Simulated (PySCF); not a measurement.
# C₇H₅−: runs on many settings, part 2 of 2

PySCF 2.14.0. Atoms count from 0. Earlier steps stand in the parts before.

### Step 6. J couplings: PBE0/STO-3G

What the job is given:

```
{"job": {"kind": "j", "xc": "PBE0", "basis": "STO-3G", "scf": {"damp": 0.3}}, "charge": -1, "multiplicity": 1}
C      3.041946    -0.214366    -0.071906
C      1.837040    -0.128151    -0.046117
C      0.445983    -0.030746    -0.013840
C     -0.461201    -0.760582    -0.808707
C     -1.743444    -0.367396    -0.464888
C     -1.651473     0.605210     0.540104
C     -0.312112     0.815604     0.820697
H      4.090927    -0.286801    -0.095851
H     -0.189307    -1.498275    -1.554150
H     -2.663668    -0.746013    -0.897708
H     -2.488496     1.106117     1.015500
H      0.095003     1.504714     1.550839
```

Method: PBE0/STO-3G indirect spin-spin coupling, non-relativistic, gas phase.

Standard output:

```text
damping 0.30 in the first 6 cycles
final grid: 105320 points
cycle   1  E = -265.9224713785  dE =  1.580e+00  |g| = 3.480e-01  |ddm| = 5.264e+00
cycle   2  E = -265.9618540183  dE = -3.938e-02  |g| = 1.503e-01  |ddm| = 6.737e-01
cycle   3  E = -265.9599368749  dE =  1.917e-03  |g| = 1.795e-01  |ddm| = 3.762e-01
cycle   4  E = -265.9546026327  dE =  5.334e-03  |g| = 2.281e-01  |ddm| = 4.214e-01
cycle   5  E = -265.9447161344  dE =  9.886e-03  |g| = 2.978e-01  |ddm| = 5.287e-01
cycle   6  E = -265.8564385139  dE =  8.828e-02  |g| = 6.225e-01  |ddm| = 9.361e-01
cycle   7  E = -265.4524510812  dE =  4.040e-01  |g| = 1.294e+00  |ddm| = 1.994e+00
cycle   8  E = -265.9690390163  dE = -5.166e-01  |g| = 2.915e-02  |ddm| = 1.415e+00
cycle   9  E = -265.9692303017  dE = -1.913e-04  |g| = 1.249e-02  |ddm| = 3.874e-02
cycle  10  E = -265.9692809145  dE = -5.061e-05  |g| = 1.761e-03  |ddm| = 1.807e-02
cycle  11  E = -265.9692817062  dE = -7.917e-07  |g| = 7.768e-04  |ddm| = 2.823e-03
cycle  12  E = -265.9692818881  dE = -1.819e-07  |g| = 9.653e-05  |ddm| = 1.012e-03
cycle  13  E = -265.9692818914  dE = -3.322e-09  |g| = 2.715e-05  |ddm| = 1.772e-04
cycle  14  E = -265.9692818918  dE = -3.581e-10  |g| = 9.666e-06  |ddm| = 6.567e-05
converged SCF energy = -265.9692818918

Indirect spin-spin couplings (Hz)
  i      j    bonds     total        FC       PSO       DSO        SD
  0 C    1 C    1    120.601   114.227     6.200     0.173         -
  0 C    2 C    2      3.190     3.876    -0.571    -0.116         -
  0 C    3 C    3      2.432     3.067    -0.569    -0.066         -
  0 C    4 C    4      0.590     0.386     0.281    -0.078         -
  0 C    5 C    4      0.589     0.386     0.280    -0.078         -
  0 C    6 C    3      2.436     3.073    -0.571    -0.066         -
  0 C    7 H    1    188.588   189.474    -1.713     0.827         -
  0 C    8 H    4     -0.946    -0.605    -0.187    -0.153         -
  0 C   11 H    4     -0.948    -0.607    -0.189    -0.153         -
  1 C    2 C    1     57.567    59.599    -2.354     0.321         -
  1 C    3 C    2     -1.617    -1.772     0.153     0.002         -
  1 C    4 C    3      2.811     2.784     0.102    -0.075         -
  1 C    5 C    3      2.811     2.784     0.102    -0.075         -
  1 C    6 C    2     -1.620    -1.775     0.153     0.002         -
  1 C    7 H    2     17.374    15.221     3.291    -1.139         -
  1 C    8 H    3      1.296     1.176     0.098     0.022         -
  1 C    9 H    4      0.871     1.090     0.121    -0.340         -
  1 C   10 H    4      0.870     1.089     0.121    -0.340         -
  1 C   11 H    3      1.297     1.176     0.098     0.023         -
  2 C    3 C    1     45.336    49.301    -4.270     0.306         -
  2 C    4 C    2      2.438     2.272     0.144     0.022         -
  2 C    5 C    2      2.436     2.271     0.144     0.022         -
  2 C    6 C    1     45.320    49.286    -4.271     0.306         -
  2 C    7 H    3      2.577     3.117    -0.103    -0.436         -
  2 C    8 H    2     -1.185    -0.177    -0.739    -0.269         -
  2 C    9 H    3      5.721     6.232     0.006    -0.516         -
  2 C   10 H    3      5.719     6.229     0.005    -0.516         -
  2 C   11 H    2     -1.184    -0.176    -0.739    -0.269         -
  3 C    4 C    1     46.924    52.003    -5.336     0.257         -
  3 C    5 C    2      0.604     0.454     0.152    -0.002         -
  3 C    6 C    2      2.608     2.489     0.113     0.006         -
  3 C    7 H    4     -1.967    -1.522    -0.182    -0.264         -
  3 C    8 H    1    127.452   126.531    -0.240     1.161         -
  3 C    9 H    2     -1.763    -0.373    -0.991    -0.400         -
  3 C   10 H    3      5.121     5.731    -0.036    -0.573         -
  3 C   11 H    3      3.862     4.467    -0.044    -0.561         -
  4 C    5 C    1     45.105    49.373    -4.524     0.255         -
  4 C    6 C    2      0.604     0.454     0.152    -0.002         -
  4 C    7 H    5     -0.165     0.018     0.081    -0.264         -
  4 C    8 H    2     -1.948    -0.565    -0.977    -0.405         -
  4 C    9 H    1    124.998   123.969    -0.091     1.120         -
  4 C   10 H    2     -1.255    -0.052    -0.813    -0.391         -
  4 C   11 H    3      5.550     6.160    -0.037    -0.573         -
  5 C    6 C    1     46.922    52.000    -5.336     0.257         -
  5 C    7 H    5     -0.165     0.018     0.081    -0.264         -
  5 C    8 H    3      5.549     6.159    -0.037    -0.573         -
  5 C    9 H    2     -1.257    -0.054    -0.813    -0.391         -
  5 C   10 H    1    125.008   123.978    -0.091     1.120         -
  5 C   11 H    2     -1.948    -0.566    -0.977    -0.405         -
  6 C    7 H    4     -1.969    -1.523    -0.182    -0.264         -
  6 C    8 H    3      3.864     4.469    -0.044    -0.561         -
  6 C    9 H    3      5.124     5.733    -0.036    -0.573         -
  6 C   10 H    2     -1.765    -0.374    -0.991    -0.400         -
  6 C   11 H    1    127.446   126.525    -0.240     1.161         -
  7 H    8 H    5     -0.435     0.351    -0.028    -0.758         -
  7 H    9 H    6     -0.752     0.073     0.119    -0.944         -
  7 H   10 H    6     -0.752     0.072     0.119    -0.944         -
  7 H   11 H    5     -0.434     0.351    -0.028    -0.757         -
  8 H    9 H    3      1.426     2.455    -0.118    -0.912         -
  8 H   11 H    4      0.304     2.161     0.298    -2.154         -
  9 H   10 H    3      0.957     1.934    -0.072    -0.906         -
 10 H   11 H    3      1.426     2.456    -0.118    -0.912         -
```

It took 6.4 s on 1 thread of Arm Neoverse N1, shared host; peak memory 0.5 GiB.

The basis is not made for couplings: without tight functions at the nuclei these values are rough.

In short: J(C0,H7) 188.6 Hz, J(C3,H8) 127.4 Hz, J(C4,H9) 125.0 Hz (means over like pairs).

### Step 7. Comparing the runs: electronic excitations

Excitations and ground-state properties, with basis size and wall time:

```
              run  lowest singlet (eV)  brightest (eV)      f  gap (eV)  α (Å³)  functions  time
wB97X-D/def2-SVPD                 4.58            7.59  1.189      8.12   14.38        180  49 s
  X3LYP/def2-SVPD                 3.80            3.80  0.008      4.60   14.61        180  43 s
```

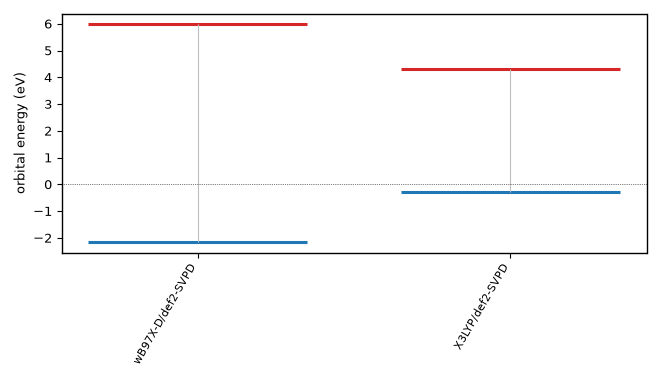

HOMO (blue) and LUMO (red) run by run.

### Step 8. Comparing the runs: spin-spin couplings

Couplings (Hz), each a mean over the pairs like the one named, with basis size and wall time:

```
           run  C0–H7  C0–C1  C3–H8  C4–H9  C1–C2  C3–C4  C2–C3  functions   time
B3LYP/pcSseg-1  220.7  188.2  151.0  145.0  110.0   86.5   82.3        144   22 s
   PBE0/STO-3G  188.6  120.6  127.4  125.0   57.6   46.9   45.3         40  6.4 s
```

### Step 9. Results

This closing draws on all 2 parts.

| quantity | value |
| --- | --- |
| lowest singlet (wB97X-D/def2-SVPD) | 4.58 eV (271 nm), f = 0.010 |
| brightest single state of those computed | state 23, 7.59 eV, f = 1.189 |
| lowest triplet | 3.89 eV |
| largest coupling of the table (B3LYP/pcSseg-1) | ¹J(C,H) C0–H7, 220.7 Hz |
| range of the lowest singlet | 3.80 to 4.58 eV |
| range of J(C0,H7), mean over like pairs | 188.6 to 220.7 Hz |
| property runs in this session | 5, of which 0 failed and 2 gave unsound results |

What this shows: Single values in the summary come from the first sound run of each kind (wB97X-D/def2-SVPD; B3LYP/pcSseg-1), which need not be the best level. The first singlet state (HOMO→LUMO 0.76, HOMO→LUMO+1 0.18) lies at 4.58 eV and is weak; of the 25 states computed, the strongest absorption comes from state 23 at 7.59 eV. The lowest triplet lies 0.69 eV below the lowest singlet. The lowest singlet lies above −ε(HOMO); no detachment energy was computed, so the anion's states may not be bound. In the run at B3LYP/pcSseg-1, the largest coupling of the table is C0–H7, 220.7 Hz, of which the Fermi-contact term gives 220.3 Hz. The lowest singlet runs from 3.80 eV (X3LYP/def2-SVPD) to 4.58 eV (wB97X-D/def2-SVPD), while the orbital gap spans 4.60 to 8.12 eV: the excitation energy moves far less from run to run than the orbital gap does. The lowest state need not be the same one in every run. The runs solved for a few states only, so the brightest column depends on that window. The coupling C0–H7, as a mean over pairs of its kind, runs from 188.6 Hz (PBE0/STO-3G) to 220.7 Hz (B3LYP/pcSseg-1). Couplings from bases without tight functions are rough. At PBE0/STO-3G the HOMO lies above zero (+2.95 eV), mostly from the minimal basis; counter-ions and solvent are missing.

The anion's highest level is positive in at least one run, so there the basis alone may hold the extra electron.
